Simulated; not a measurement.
# What other settings do to the phonons of CsTe4Cl (built on the sites of a database entry of KClO4)

Which inputs matter for the phonons of CsTe4Cl (built on the sites of a database entry of KClO4), and which break the run?

Method: DFT PBE, scalar-relativistic, plane waves, norm-conserving pseudopotentials.

The structure was built from a prototype and need not be the compound's stable phase.

## 1. The structure

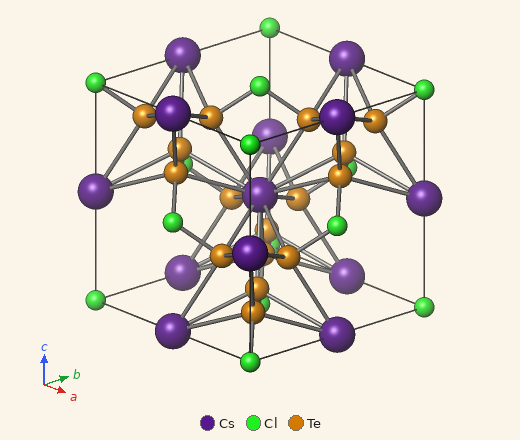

The cell as given, from a free direction (caesium purple, chlorine green, tellurium orange). This picture shows the conventional cell, with its axes. Bonds to atoms that aren't drawn are left out. Some periodic images of atoms are drawn too.

## 2. Linear response at the zone centre

The cell comes from relaxations at this level that are not shown. The zone centre is the only wavevector solved here; it holds the modes that light can see, as far as symmetry allows. No field response is asked, since the mesh shows no gap.

Contents of input.yaml:

```yaml
crystal:
  lattice:
    - [0.0, 5.4968679987, 5.4968679987]
    - [5.4968679987, 0.0, 5.4968679987]
    - [5.4968679987, 5.4968679987, 0.0]
  atoms:
    - { symbol: Cs, position: [0.5, 0.5, 0.5] }
    - { symbol: Cl, position: [0.0, 0.0, 0.0] }
    - { symbol: Te, position: [0.1491198311, 0.1491198311, 0.1491198311] }
    - { symbol: Te, position: [0.5526405066, 0.1491198311, 0.1491198311] }
    - { symbol: Te, position: [0.1491198311, 0.1491198311, 0.5526405066] }
    - { symbol: Te, position: [0.1491198311, 0.5526405066, 0.1491198311] }
kpoints:
  mp_grid: { grid: [6, 6, 6] }
hamiltonian:
  xc: pbe
  pseudopotentials: { kind: nc }
scf:
  occupations: { method: methfessel_paxton, width: 0.2 }
output:
  eigenvalues: true
phonons:
  method: dfpt
```

Launch:

```bash
$ dft run input.yaml --threads 4 --pin off --max-ram 14336MiB --backend cpu --events-out ev --progress --plain --runs-dir out
```

Numbers of over 12 decimals in the logs are rounded to 6 here.

What it wrote:

```text
Engine: dft, aarch64-unknown-linux-gnu
Pseudopotentials: kind: nc
Pseudopotential: Cs, nc, valence charge 9, recommended cutoff 680.284656 eV (normal), Cs.nc.paw
Pseudopotential: Cl, nc, valence charge 7, recommended cutoff 789.130201 eV (normal), Cl.nc.paw (PseudoDojo's, or run here from an input of PseudoDojo's: the run reads no file of this project's for it)
Pseudopotential: Te, nc, valence charge 16, recommended cutoff 1120 eV (normal), Te.nc.paw
Functional definition: PBE
  parameter kappa = 0.804
  parameter beta = 0.066725
  exchange = pbe_x(kappa = kappa, mu = beta*pi^2/3)
  correlation = pbe_c(beta = beta)
Crystal: 6 atoms, lattice volume = 332.182 Å³
Basis set: ecut = 1120 eV, 28325 PW (Γ), exchange–correlation on 180×180×180 points (8 copies of the dense FFT grid, shifted against one another)
Bands: 48, of which v1, the nominal top of the filled ones, is band 40 counted from 1 (39 counted from 0)
Symmetry: 24 space group operations
k-points: 68 of 216 (irreducible under 2 space group operations, time reversal used)
Non-local potential: Cs, projectors of the file, l = 0: 2, l = 1: 2, l = 2: 2, l = 3: 2
Non-local potential: Cl, projectors of the file, l = 0: 2, l = 1: 2, l = 2: 2
Non-local potential: Te, projectors of the file, l = 0: 3, l = 1: 3, l = 2: 2, l = 3: 2
Initial density: superposition of atomic densities (chi_scale 0.1, normalization cell, long waves kept (reshape's long-wave potential 0.01 eV rms))
Initial wavefunctions: pseudopotential atomic-orbital guess
Functional: x = pbe(κ = 0.804, μ = 0.219515), c = pbe(β = 0.066725)
SCF iter   1: F=—  HF=-12940.210693 eV  |F-HF|=—  |Δ(HF+E_count)|=         —  Δρ=4.65e-2  dr2=2.47e1  ethr=3.10e-3  ⟨swp⟩=16.5  Hψ=22086  notcnv=0
preconditioner: auto → LDOS  [metal: Δε(μ)=0.030 eV  Ē_g=8.205 eV  σ=0.200 eV  W_gap=0.13  n_scr=58 (ndim 8)  ℏωp=12.6 eV  f_vac=0.253  D(μ)=11.64/eV (n_scr^D=88)  β→1.0]
SCF iter   2: F=—  HF=-12936.622147 eV  |F-HF|=—  |Δ(HF+E_count)|=    3.59e0  S|Δr|=    0.00e0  Δρ=1.47e-2  dr2=2.24e0  ethr=3.10e-3  ⟨swp⟩=6.3  Hψ=6806  notcnv=0  defer=136
SCF iter   3: F=—  HF=-12936.172177 eV  |F-HF|=—  |Δ(HF+E_count)|=   4.50e-1  S|Δr|=    0.00e0  Δρ=6.04e-3  dr2=3.58e-1  ethr=2.80e-3  ⟨swp⟩=4.3  Hψ=5135  notcnv=0  defer=132
SCF iter   4: F=—  HF=-12936.101475 eV  |F-HF|=—  |Δ(HF+E_count)|=   7.07e-2  S|Δr|=    0.00e0  Δρ=2.46e-3  dr2=5.87e-2  ethr=4.47e-4  ⟨swp⟩=3.6  Hψ=5395  notcnv=0  defer=129
SCF iter   5: F=—  HF=-12936.087882 eV  |F-HF|=—  |Δ(HF+E_count)|=   1.36e-2  S|Δr|=    0.00e0  Δρ=5.66e-4  dr2=1.70e-3  ethr=7.33e-5  ⟨swp⟩=2.5  Hψ=4724  notcnv=0  defer=124
SCF iter   6: F=—  HF=-12936.087751 eV  |F-HF|=—  |Δ(HF+E_count)|=   1.31e-4  S|Δr|=    0.00e0  Δρ=1.70e-4  dr2=1.76e-4  ethr=2.12e-6  ⟨swp⟩=4.0  Hψ=7579  notcnv=0  defer=124
SCF iter   7: F=—  HF=-12936.088139 eV  |F-HF|=—  |Δ(HF+E_count)|=   3.88e-4  S|Δr|=    0.00e0  Δρ=5.33e-5  dr2=2.94e-5  ethr=2.20e-7  ⟨swp⟩=3.0  Hψ=6534  notcnv=0  defer=124
SCF iter   8: F=—  HF=-12936.088133 eV  |F-HF|=—  |Δ(HF+E_count)|=   6.35e-6  S|Δr|=    0.00e0  Δρ=1.13e-5  dr2=9.77e-7  ethr=3.67e-8  ⟨swp⟩=2.1  Hψ=4099  notcnv=0  defer=124
SCF iter   9: F=—  HF=-12936.088133 eV  |F-HF|=—  |Δ(HF+E_count)|=   1.58e-7  S|Δr|=    0.00e0  Δρ=2.28e-6  dr2=4.65e-8  ethr=1.22e-9  ⟨swp⟩=3.1  Hψ=4955  notcnv=0  defer=124
SCF iter  10: F=—  HF=-12936.088133 eV  |F-HF|=—  |Δ(HF+E_count)|=   7.88e-9  S|Δr|=    0.00e0  Δρ=4.25e-7  dr2=1.32e-9  ethr=5.81e-11  ⟨swp⟩=3.0  Hψ=4415  notcnv=0  defer=124
SCF iter  11: F=—  HF=-12936.088133 eV  |F-HF|=—  |Δ(HF+E_count)|=  2.04e-10  S|Δr|=    0.00e0  Δρ=9.68e-8  dr2=2.84e-11  ethr=1.65e-12  ⟨swp⟩=4.4  Hψ=8050  notcnv=0  defer=124
SCF iter  12: F=-12936.088133 eV  HF=-12936.088133 eV  |F-HF|=9.09e-12  |Δ(HF+E_count)|=  3.64e-12  S|Δr|=    0.00e0  Δρ=1.31e-8  dr2=1.30e-12  ethr=1.00e-12  ⟨swp⟩=29.6  Hψ=29793  notcnv=0
SCF 1 converged in 12 iterations: F = -12936.088133 eV  dr2 = 1.30e-12
DFPT response loops at Γ: preconditioner auto → none (partly filled bands, converged f_vac=0.282); β = 0.50; Broyden in place of MSR1
the run's response loops start from zero, take more passes and end by a threshold: the memory limit or budget leaves too little room for the subspace of the ground state's own states beside the solves, or none could be made (phonons.method)
SCF converged after 12 iterations
Stability not checked: this state was not tested for a lower state beside it, because cold or Methfessel-Paxton smearing, or corrected tetrahedra, fill the levels in a way that the test cannot read (fill_not_monotonic; see scf.lower_state_search)
Free energy (F): -12936.088133 eV
Harris-Foulkes:  -12936.088133 eV  (|F-HF|=9.09e-12)
Internal energy: -12936.073284 eV  (E = F + TS)
E sigma→0 (E₀):  -12936.084420 eV
Entropy (-TS):   -0.014849 eV (-2.475 meV/atom)
Fermi energy:    3.469198 eV
--- Per-component energies (eV) ---
  E_band       = -1491.310255
  E_kinetic    = 7268.244530
  E_local      = -13441.830472  (includes V_loc(G=0)·N_el)
  E_nonlocal   = -3652.752478
  E_hartree    = 5140.573964
  E_xc         = -3289.239430
  E_vxc        = -1946.119721  (∫ρ·V_xc dr)
  E_ewald      = -4961.069397
  E_smearing   = -0.014849  (= −TS)
  E_closure    = 0.000000  (closes the sum)
  Σ components = -12936.088133   (vs F -12936.088133, Δ=0.00e0)
--- Band table (eV; the first three rows and the last of 68) ---
  k-point 0: bands = [... 36 lower, 1.2675, 1.2675, 3.7152, 3.7152, 3.7152, 4.4826, 4.4826, 4.4826, ... 4 higher]
  k-point 1: bands = [... 36 lower, 1.2313, 1.2313, 3.5629, 3.5629, 3.7180, 4.3606, 4.5637, 4.5637, ... 4 higher]
  k-point 2: bands = [... 36 lower, 1.1673, 1.1673, 3.3270, 3.3270, 3.7235, 4.1508, 4.6684, 4.6684, ... 4 higher]
  k-point 67: bands = [... 36 lower, 1.1447, 1.1447, 3.2281, 3.2281, 3.7263, 4.0492, 4.7067, 4.7067, ... 4 higher]
--- Phonons (Γ-DFPT): 3 representative perturbations + reference, on 68 of 216 k-points (Σ response iterations 28) ---
  k mesh reduced under 2 symmetry operations, with k and −k counted as one. Each operation leaves every solved perturbation unchanged. A smaller set is not used because it would not reduce the number of displacements times k-points to solve
  ASR residual: 7.348e-4 → 0.000e0 eV/Å²; symmetrization residual: 1.736e-4 eV/Å²
  ASR residual per site (eV/Å²): 1.99e-4 7.35e-4 4.17e-4 4.17e-4 4.17e-4 4.17e-4
  Γ frequencies (cm⁻¹): -76.82 -76.82 -66.06 -66.06 -66.06 0.00 0.00 0.00 16.73 16.73 16.73 31.71 31.71 31.71 124.81 124.81 124.81 165.62
  non-analytic LO–TO correction: not included (Born effective charges unavailable; polar crystals: no LO–TO splitting at Γ)
```

Run time: 26 min. Hardware: 4 threads of Arm Neoverse V2, shared host; peak memory 13 GiB; 1.7 h of CPU time.

The column dr2 measures how far the density is from self-consistency, as an energy; F and HF (Harris–Foulkes) agree once it is small.

This step gave:

```yaml
volume_per_atom: 55.36 Å³
gap_on_the_k_mesh: 0 eV
sum_rule_residual_before_enforcement: 7.35e-4 eV/Å²
point_group: -43m
highest_optical_mode_at_the_zone_centre_no_lo_to_term: 165.6 cm⁻¹
lowest_optical_zone_centre_mode: -76.82 cm⁻¹
```

Patterns of degenerate modes are one choice out of their space. The modes at Γ (shares of kinetic energy by element, %) (negative means imaginary):

```csv
mode,frequency (cm⁻¹),symmetry,Cs %,Cl %,Te %
1,-76.8,E,0,0,100
2,-76.8,E,0,0,100
3,-66.1,T2,3,0,96
4,-66.1,T2,3,0,96
5,-66.1,T2,3,0,96
6,0.0,acoustic,20,5,75
7,0.0,acoustic,20,5,75
8,0.0,acoustic,20,5,75
9,16.7,T2,77,2,21
10,16.7,T2,77,2,21
11,16.7,T2,77,2,21
12,31.7,T1,0,0,100
13,31.7,T1,0,0,100
14,31.7,T1,0,0,100
15,124.8,T2,0,93,7
16,124.8,T2,0,93,7
17,124.8,T2,0,93,7
18,165.6,A1,0,0,100
```

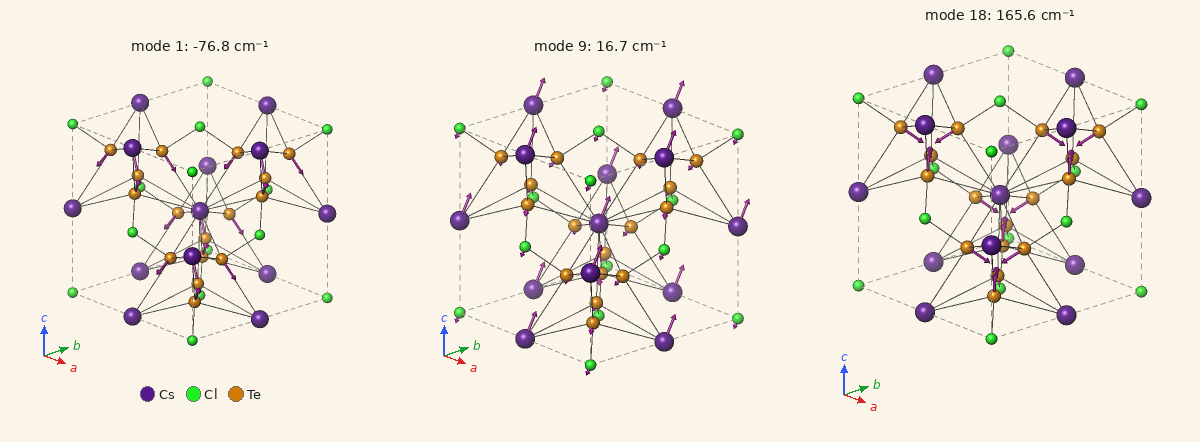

Displacement patterns of modes 1, 9 and 18 at Γ; arrows are exaggerated. Bonds to atoms that aren't drawn are left out. Some periodic images of atoms are drawn too.

Before it was imposed, the acoustic sum rule was missed by 7.3e-4 eV/Å². Small misses are needed for a sound result but don't prove that mesh and cutoff are converged. The lowest optical mode is imaginary, 76.8i cm⁻¹, so the energy falls along it.

## 3. Test: a path without a q mesh

The change under test: a path without a q mesh. Against the base run the input also has a cap on SCF iterations.

input.yaml, as its differences from that of step 2:

```diff
@@ -19,2 +19,3 @@
   occupations: { method: methfessel_paxton, width: 0.2 }
+  max_iter: 70
 output:
@@ -23 +24,2 @@
   method: dfpt
+  qpath: { path: [[0, 0, 0], [0.5, 0, 0]], npoints: 10 }
```

What it wrote:

```text
Error: invalid value for `phonons.qpath`: set with method: dfpt but no qmesh — the dispersion is interpolated from the force constants that qmesh's solves give; without qmesh the run has at most the zone centre's force constants, and it interpolates nothing from them; set qmesh ([4, 4, 4], say), the mesh of wave vectors that is solved, alongside qpath
```

It took 0.02 s on 4 threads; peak memory 0.031 GiB.

The program refused the input before any cycle.

The program's message: “Error: invalid value for `phonons.qpath`: set with method: dfpt but no qmesh — the dispersion is interpolated from the force constants that qmesh's solves give; without qmesh the run has at most the z …”

The fault put into the input: a path without a q mesh.

## 4. Test: a typed displacement of 0.0005 Å

The change under test: a typed displacement of 0.0005 Å. A short step drowns in force noise and a long one picks up anharmonic terms. Against the base run the input also has finite displacements, to which this key belongs, in place of linear response, in the unit cell.

input.yaml, as its differences from that of step 3:

```diff
@@ -19,3 +19,2 @@
   occupations: { method: methfessel_paxton, width: 0.2 }
-  max_iter: 70
 output:
@@ -23,3 +22,4 @@
 phonons:
-  method: dfpt
-  qpath: { path: [[0, 0, 0], [0.5, 0, 0]], npoints: 10 }
+  method: fd
+  supercell: [1, 1, 1]
+  amplitude: 0.0005
```

What it wrote:

```text
[... 10 set-up lines as in the run before ...]
Crystal: 6 atoms, lattice volume = 332.182 Å³
Basis set: ecut = 1120 eV, 28325 PW (Γ), exchange–correlation on 180×180×180 points (8 copies of the dense FFT grid, shifted against one another)
Bands: 48, of which v1, the nominal top of the filled ones, is band 40 counted from 1 (39 counted from 0)
[... 1 set-up line as in the run before ...]
k-points: 16 of 216 (time reversal used)
[... 6 set-up lines as in the run before ...]
SCF iter   1: F=—  HF=-12940.210691 eV  |F-HF|=—  |Δ(HF+E_count)|=         —  Δρ=4.65e-2  dr2=2.47e1  ethr=3.10e-3  ⟨swp⟩=16.5  Hψ=5144  notcnv=0
preconditioner: auto → LDOS  [metal: Δε(μ)=0.030 eV  Ē_g=8.205 eV  σ=0.200 eV  W_gap=0.13  n_scr=58 (ndim 8)  ℏωp=12.6 eV  f_vac=0.253  D(μ)=11.64/eV (n_scr^D=88)  β→1.0]
SCF iter   2: F=—  HF=-12936.622930 eV  |F-HF|=—  |Δ(HF+E_count)|=    3.59e0  S|Δr|=    0.00e0  Δρ=1.47e-2  dr2=2.25e0  ethr=3.10e-3  ⟨swp⟩=6.1  Hψ=1598  notcnv=0  defer=36
SCF iter   3: F=—  HF=-12936.170273 eV  |F-HF|=—  |Δ(HF+E_count)|=   4.53e-1  S|Δr|=    0.00e0  Δρ=5.99e-3  dr2=3.55e-1  ethr=2.81e-3  ⟨swp⟩=4.4  Hψ=1213  notcnv=0  defer=33
SCF iter   4: F=—  HF=-12936.101115 eV  |F-HF|=—  |Δ(HF+E_count)|=   6.92e-2  S|Δr|=    0.00e0  Δρ=2.37e-3  dr2=5.48e-2  ethr=4.43e-4  ⟨swp⟩=3.7  Hψ=1254  notcnv=0  defer=33
SCF iter   5: F=—  HF=-12936.087887 eV  |F-HF|=—  |Δ(HF+E_count)|=   1.32e-2  S|Δr|=    0.00e0  Δρ=5.39e-4  dr2=1.56e-3  ethr=6.85e-5  ⟨swp⟩=2.6  Hψ=1158  notcnv=0  defer=28
SCF iter   6: F=—  HF=-12936.087732 eV  |F-HF|=—  |Δ(HF+E_count)|=   1.55e-4  S|Δr|=    0.00e0  Δρ=1.33e-4  dr2=1.35e-4  ethr=1.95e-6  ⟨swp⟩=3.6  Hψ=1559  notcnv=0  defer=28
SCF iter   7: F=—  HF=-12936.088137 eV  |F-HF|=—  |Δ(HF+E_count)|=   4.05e-4  S|Δr|=    0.00e0  Δρ=4.40e-5  dr2=2.15e-5  ethr=1.68e-7  ⟨swp⟩=2.6  Hψ=1312  notcnv=0  defer=28
SCF iter   8: F=—  HF=-12936.088133 eV  |F-HF|=—  |Δ(HF+E_count)|=   4.63e-6  S|Δr|=    0.00e0  Δρ=9.87e-6  dr2=6.30e-7  ethr=2.68e-8  ⟨swp⟩=2.2  Hψ=987  notcnv=0  defer=28
SCF iter   9: F=—  HF=-12936.088133 eV  |F-HF|=—  |Δ(HF+E_count)|=   7.63e-8  S|Δr|=    0.00e0  Δρ=2.52e-6  dr2=4.18e-8  ethr=7.87e-10  ⟨swp⟩=3.2  Hψ=1322  notcnv=0  defer=28
SCF iter  10: F=—  HF=-12936.088133 eV  |F-HF|=—  |Δ(HF+E_count)|=   7.21e-9  S|Δr|=    0.00e0  Δρ=4.16e-7  dr2=1.02e-9  ethr=5.22e-11  ⟨swp⟩=2.7  Hψ=1223  notcnv=0  defer=28
[...]
SCF 1 converged in 12 iterations: F = -12936.088133 eV  dr2 = 8.05e-13
Symmetry: 4 space group operations
k-points: 46 of 216 (time reversal used)
[...]
SCF 2 converged in 9 iterations: F = -12936.088132 eV  dr2 = 1.22e-14
[...]
SCF 3 converged in 8 iterations: F = -12936.088133 eV  dr2 = 2.35e-14
Symmetry: 2 space group operations
k-points: 68 of 216 (time reversal used)
[...]
```

The job ended after 3.4 min (4 threads; peak memory 3.7 GiB).

The run was cut off at the time limit after its SCF cycle had converged; no result of it is taken.

## 5. Summary of results

```yaml
highest_optical_mode_at_the_zone_centre_no_lo_to_term_base: 166 cm⁻¹
lowest_optical_zone_centre_mode_base: -76.8 cm⁻¹
```

What this shows: With a path without a q mesh the run was refused at the start: a path without a q mesh. With a typed displacement of 0.0005 Å the run was stopped at its time limit after 206 s, which says nothing on the setting. The base run itself has imaginary modes: it ran to its end, but the structure is not a minimum. With no gap, or one that is small against the smearing, the frequencies hang on the k mesh and the smearing, most of all near Kohn anomalies. A semilocal functional can close a gap that the real compound would have, so the metallic treatment may be an artefact of the level. Spin-orbit coupling is left out, which can matter for the heavy elements here. The starting cell was built on a prototype and not taken from a measurement, so the phase need not exist. These are harmonic frequencies at zero temperature: anharmonic shifts, linewidths and thermal expansion are left out.

[Logs are printed without paths, hosts, clocks, repeated set-up lines and the standing remarks that a program may print on its own settings, such as how far it seeks lower states.]

[Hosts, paths, dates, database ids (printed as entryN), source tags and the programs' standing remarks are cut or masked in the printed files.]
